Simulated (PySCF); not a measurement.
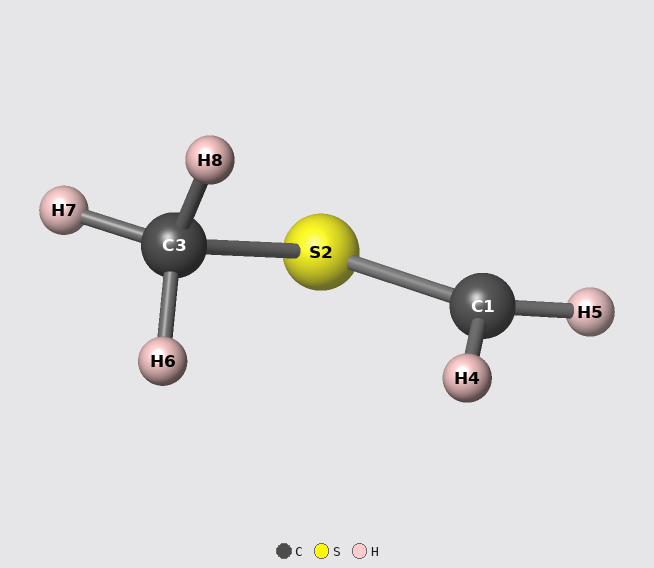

State: neutral, doublet. The computed structure is the end point of a GFN2-xTB optimisation. No frequency run is at hand to confirm it as a minimum. Method: UKS B3LYP, pcH-1 on C H S, non-relativistic (PySCF 2.14.0). Fermi-contact and spin-dipolar terms alone, no spin-orbit part.

Question. Which nucleus has the largest dipolar (anisotropic) hyperfine coupling?

Answer. 13C at C1: principal values −67.3, −66.5, 133.7 MHz.

List the isotropic and dipolar parts for the nuclei with the largest dipolar parts, one of each equivalent set.

| atom | isotope | a_iso (MHz) | dipolar part (MHz) |
| --- | --- | --- | --- |
| C1 | 13C | 126.9 | −67.3, −66.5, 133.7 |
| S2 | 33S | 7.9 | −27.9, −23.7, 51.5 |
| H5 | 1H | −47.8 | −31.5, −1.8, 33.3 |
| H4 | 1H | −28.7 | −31.3, −1.3, 32.6 |
| H8 | 1H | 15.2 | −3.3, −2.1, 5.4 |
| H6 | 1H | 13.1 | −3.0, −2.0, 5.0 |
| H7 | 1H | −1.2 | −2.5, −1.8, 4.3 |
| C3 | 13C | 3.3 | −1.4, −0.7, 2.1 |

Cost: the PySCF run behind this (8 atoms in its input) needed 16 s of wall time on one thread (processor not recorded).
